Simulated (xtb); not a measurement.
Run report: SiPH4F, geometry relaxation (part 1 of 3)

The run: geometry relaxation of SiPH4F. Method and program: GFN1-xTB, ALPB solvent furane (xtb 6.7.1 later snapshot).

The geometry comes from this level: GFN2-xTB.

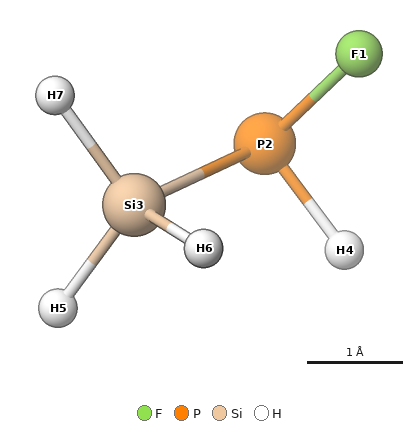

The structure as given in the input (ball-and-stick view, seen at a tilt; atoms are numbered from 1 in the order of the input).

Input (struc.xyz)
```
7

F     -0.372400    -1.711580     1.302680
P     -0.059070    -1.441710    -0.288990
Si     0.379470     0.769400    -0.112420
H     -1.412400    -1.263380    -0.608610
H      0.410150     1.264290    -1.488000
H     -0.633570     1.482800     0.667230
H      1.687820     0.900200     0.528110
```

File detailed.inp
```
$chrg 0
$spin 0
$end
```

Run as:
```bash
xtb struc.xyz --gfn 1 --ohess tight -I detailed.inp --alpb furane --parallel 1 | tee run.log
```

Log
```
* xtb version 6.7.1
   ID    Z sym.   atoms
    1    9 F      1
    2   15 P      2
    3   14 Si     3
    4    1 H      4-7

           -------------------------------------------------
          |                Calculation Setup                |
           -------------------------------------------------

          program call               : xtb struc.xyz --gfn 1 --ohess tight -I detailed.inp --alpb furane --parallel 1
          coordinate file            : struc.xyz
          omp threads                :                     1

           -------------------------------------------------
          |                 G F N 1 - x T B                 |
           -------------------------------------------------

      * Hamiltonian:
        H0-scaling (s, p, d)           1.850000    2.250000    2.000000
        zeta-weighting                 0.000000
      * Dispersion:
        s8                             2.400000
        a1                             0.630000
        a2                             5.000000
        s9                             0.000000
      * Repulsion:
        kExp                           1.500000
        rExp                           1.000000
      * Coulomb:
        alpha                          2.000000
        third order                    atomic
        anisotropic                    false
      * Halogen bond correction:
        rad-scale                      1.300000
        damping                        0.440000

      * Solvation model:               ALPB
        Solvent                        furane
        Parameter file                 internal GFN1-xTB/ALPB
        Dielectric constant                2.9400E+00
        Reference state                gsolv [1 M gas/solution]
        Free energy shift                  2.8947E-03 Eh       1.8165E+00 kcal/mol
        Temperature                        2.9815E+02 K
        Density                            9.3600E-01 kg/L
        Solvent mass                       6.8070E+01 g/mol
        Interaction kernel             P16
        Born radius scaling (c1)           1.3436E+00
        Born radii integrator          GBOBC
        Born offset                        0.0000E+00 a0       0.0000E+00 AA
        H-bond correction              true
        Ion screening                  false
        Surface tension                    1.0000E-05 Eh       1.5569E+01 dyn/cm
        Grid points                               230 per atom

          ...................................................
          :                      SETUP                      :
          :.................................................:
          :  # basis functions                  32          :
          :  # atomic orbitals                  30          :
          :  # shells                           16          :
          :  # electrons                        20          :
          :  # halogen bonds                     0          :
          :  max. iterations                   250          :
          :  Hamiltonian                  GFN1-xTB          :
          :  restarted?                      false          :
          :  GBSA solvation                   true          :
          :  PC potential                    false          :
          :  electronic temp.          300.0000000     K    :
          :  accuracy                    1.0000000          :
          :  -> integral cutoff          0.2500000E+02      :
          :  -> integral neglect         0.1000000E-07      :
          :  -> SCF convergence          0.1000000E-05 Eh   :
          :  -> wf. convergence          0.2000000E-04 e    :
          :  Broyden damping             0.4000000          :
          :  net charge                          0          :
          :  unpaired electrons                  0          :
          ...................................................

 iter      E             dE          RMSdq      gap      omega  full diag
   1    -11.8461872 -0.118462E+02  0.444E+00    3.76       0.0  T
   2    -11.8565248 -0.103376E-01  0.244E+00    3.61       1.0  T
   3    -11.8282862  0.282386E-01  0.202E+00    3.56       1.0  T
   4    -11.8746319 -0.463457E-01  0.331E-01    3.57       1.0  T
   5    -11.8749911 -0.359175E-03  0.360E-02    3.58       1.1  T
   6    -11.8749979 -0.679591E-05  0.992E-03    3.58       3.8  T
   7    -11.8749980 -0.148177E-06  0.346E-03    3.58      10.9  T
   8    -11.8749981 -0.756625E-07  0.973E-04    3.58      38.8  T
   9    -11.8749981 -0.113477E-07  0.182E-04    3.58     207.9  T
  10    -11.8749981 -0.240895E-09  0.924E-06    3.58    4092.0  T

   *** convergence criteria satisfied after 10 iterations ***

         #    Occupation            Energy/Eh            Energy/eV
      -------------------------------------------------------------
         1        2.0000           -0.8666993             -23.5841
       ...           ...                  ...                  ...
         4        2.0000           -0.5735548             -15.6072
         5        2.0000           -0.5657122             -15.3938
         6        2.0000           -0.5607006             -15.2574
         7        2.0000           -0.4889366             -13.3046
         8        2.0000           -0.4837307             -13.1630
         9        2.0000           -0.4740738             -12.9002
        10        2.0000           -0.4096649             -11.1475 (HOMO)
        11                         -0.2779807              -7.5642 (LUMO)
        12                         -0.2199911              -5.9863
        13                         -0.2002158              -5.4481
        14                         -0.1930645              -5.2536
        15                         -0.1640038              -4.4628
       ...                                ...                  ...
        30                          1.3926448              37.8958
      -------------------------------------------------------------
                  HL-Gap            0.1316841 Eh            3.5833 eV
             Fermi-level           -0.3438228 Eh           -9.3559 eV

 SCC (total)                   0 d,  0 h,  0 min,  0.005 sec
 SCC setup                      ...        0 min,  0.000 sec (  3.271%)
 Dispersion                     ...        0 min,  0.000 sec (  0.377%)
 classical contributions        ...        0 min,  0.000 sec (  0.124%)
 integral evaluation            ...        0 min,  0.001 sec ( 23.448%)
 iterations                     ...        0 min,  0.002 sec ( 34.346%)
 molecular gradient             ...        0 min,  0.002 sec ( 36.508%)
 printout                       ...        0 min,  0.000 sec (  1.671%)

         :::::::::::::::::::::::::::::::::::::::::::::::::::::
         ::                     SUMMARY                     ::
         :::::::::::::::::::::::::::::::::::::::::::::::::::::
         :: total energy             -11.829264417118 Eh    ::
         :: w/o Gsasa/hb/shift       -11.827744515732 Eh    ::
         :: gradient norm              0.018123900081 Eh/a0 ::
         :: HOMO-LUMO gap              3.583307855699 eV    ::
         ::.................................................::
         :: SCC energy               -11.874998126403 Eh    ::
         :: -> electrostatic           0.017140087505 Eh    ::
         :: -> Gsolv                  -0.003661546521 Eh    ::
         ::    -> Gelec               -0.002141645135 Eh    ::
         ::    -> Gsasa               -0.004414597656 Eh    ::
         ::    -> Ghb                 -0.000000025619 Eh    ::
         ::    -> Gshift               0.002894721888 Eh    ::
         :: repulsion energy           0.047672036916 Eh    ::
         :: dispersion energy         -0.001938327631 Eh    ::
         :: halogen bond corr.         0.000000000000 Eh    ::
         :: add. restraining           0.000000000000 Eh    ::
         :: total charge              -0.000000000000 e     ::
         :::::::::::::::::::::::::::::::::::::::::::::::::::::

      -----------------------------------------------------------
     |                   =====================                   |
     |                        A N C O P T                        |
     |                   =====================                   |
     |               Approximate Normal Coordinate               |
     |                Rational Function Optimizer                |
      -----------------------------------------------------------

          ...................................................
          :                      SETUP                      :
          :.................................................:
          :   optimization level             tight          :
          :   max. optcycles                   200          :
          :   ANC micro-cycles                  20          :
          :   degrees of freedom                15          :
          :.................................................:
          :   RF solver                   davidson          :
          :   write xtbopt.log                true          :
          :   linear?                        false          :
          :   energy convergence         0.1000000E-05 Eh   :
          :   grad. convergence          0.8000000E-03 Eh/α :
          :   maximum RF displ.          1.0000000          :
          :   Hlow (freq-cutoff)         0.1000000E-01      :
          :   Hmax (freq-cutoff)         5.0000000          :
          :   S6 in model hess.         20.0000000          :
          ...................................................

generating ANC from exact Hessian ...
Using Lindh-Hessian (1995)
 Shifting diagonal of input Hessian by    9.5622332992123110E-003
 Lowest  eigenvalues of input Hessian
    0.000000    0.000000    0.000000    0.000000    0.000000    0.000000
    0.010000    0.011512    0.012209    0.013551    0.015034    0.027975
    0.034176    0.034457    0.072302    0.121646    0.355605    0.595305
 Highest eigenvalues
    0.121646    0.355605    0.595305    0.603483    0.647893    1.387720

........................................................................
.............................. CYCLE    1 ..............................
........................................................................

 iter      E             dE          RMSdq      gap      omega  full diag
   1    -11.8749981 -0.118750E+02  0.432E-06    3.58       0.0  T
   2    -11.8749981 -0.355271E-14  0.289E-06    3.58   13061.3  T
   3    -11.8749981 -0.145661E-12  0.111E-06    3.58   34068.6  T
     SCC iter.                  ...        0 min,  0.001 sec
     gradient                   ...        0 min,  0.002 sec
 * total energy  :   -11.8292644 Eh     change       -0.7727152E-12 Eh
   gradient norm :     0.0181240 Eh/α   predicted     0.0000000E+00 (-100.00%)
   displ. norm   :     0.3866562 α      lambda       -0.5052247E-02
   maximum displ.:     0.2930300 α      in ANC's #6, #5, #3, ...

........................................................................
.............................. CYCLE    2 ..............................
........................................................................

 iter      E             dE          RMSdq      gap      omega  full diag
   1    -11.8760145 -0.118760E+02  0.277E-01    3.63       0.0  T
   2    -11.8761098 -0.952601E-04  0.207E-01    3.62       1.0  T
   3    -11.8768680 -0.758164E-03  0.764E-02    3.62       1.0  T
   4    -11.8769037 -0.357371E-04  0.264E-02    3.62       1.4  T
   5    -11.8769057 -0.205443E-05  0.129E-02    3.62       2.9  T
   6    -11.8769069 -0.114851E-05  0.852E-04    3.62      44.4  T
   7    -11.8769069 -0.456765E-08  0.128E-04    3.62     295.2  T
   8    -11.8769069 -0.171561E-10  0.155E-05    3.62    2434.3  T
     SCC iter.                  ...        0 min,  0.001 sec
     gradient                   ...        0 min,  0.002 sec
 * total energy  :   -11.8307670 Eh     change       -0.1502534E-02 Eh
   gradient norm :     0.0141592 Eh/α   predicted    -0.2903792E-02 (  93.26%)
   displ. norm   :     0.1434575 α      lambda       -0.1135320E-02
   maximum displ.:     0.0986071 α      in ANC's #6, #3, #4, ...

........................................................................
.............................. CYCLE    3 ..............................
........................................................................

 iter      E             dE          RMSdq      gap      omega  full diag
   1    -11.8772324 -0.118772E+02  0.104E-01    3.59       0.0  T
   2    -11.8772562 -0.237054E-04  0.796E-02    3.59       1.0  T
   3    -11.8773525 -0.963373E-04  0.279E-02    3.59       1.4  T
   4    -11.8773570 -0.449411E-05  0.785E-03    3.59       4.8  T
   5    -11.8773570 -0.376097E-07  0.440E-03    3.59       8.6  T
   6    -11.8773571 -0.126241E-06  0.232E-04    3.59     162.7  T
   7    -11.8773571 -0.346720E-09  0.242E-05    3.59    1564.2  T
   8    -11.8773571 -0.767386E-12  0.110E-05    3.59    3426.1  T
     SCC iter.                  ...        0 min,  0.001 sec
     gradient                   ...        0 min,  0.002 sec
 * total energy  :   -11.8312440 Eh     change       -0.4770611E-03 Eh
   gradient norm :     0.0036664 Eh/α   predicted    -0.5793413E-03 (  21.44%)
   displ. norm   :     0.1227153 α      lambda       -0.2447116E-03
   maximum displ.:     0.0769536 α      in ANC's #4, #3, #5, ...

........................................................................
.............................. CYCLE    4 ..............................
........................................................................

 iter      E             dE          RMSdq      gap      omega  full diag
   1    -11.8777215 -0.118777E+02  0.285E-02    3.60       0.0  T
   2    -11.8777216 -0.866848E-07  0.174E-02    3.60       2.2  T
   3    -11.8777271 -0.547797E-05  0.977E-03    3.60       3.9  T
   4    -11.8777278 -0.737761E-06  0.169E-03    3.60      22.4  T
   5    -11.8777278 -0.915223E-08  0.431E-04    3.60      87.8  T
   6    -11.8777278 -0.487622E-09  0.285E-05    3.60    1324.2  T
   7    -11.8777278 -0.259526E-11  0.767E-06    3.60    4926.0  T
     SCC iter.                  ...        0 min,  0.001 sec
     gradient                   ...        0 min,  0.002 sec
 * total energy  :   -11.8313005 Eh     change       -0.5651535E-04 Eh
   gradient norm :     0.0036349 Eh/α   predicted    -0.1241987E-03 ( 119.76%)
   displ. norm   :     0.0540376 α      lambda       -0.1183068E-03
   maximum displ.:     0.0330755 α      in ANC's #4, #3, #5, ...

........................................................................
.............................. CYCLE    5 ..............................
........................................................................
```

The xtb run behind this (7 atoms in its input) needed 0.24 s (wall time) on one thread of Arm Neoverse V1. The host was shared, so the time is rough.
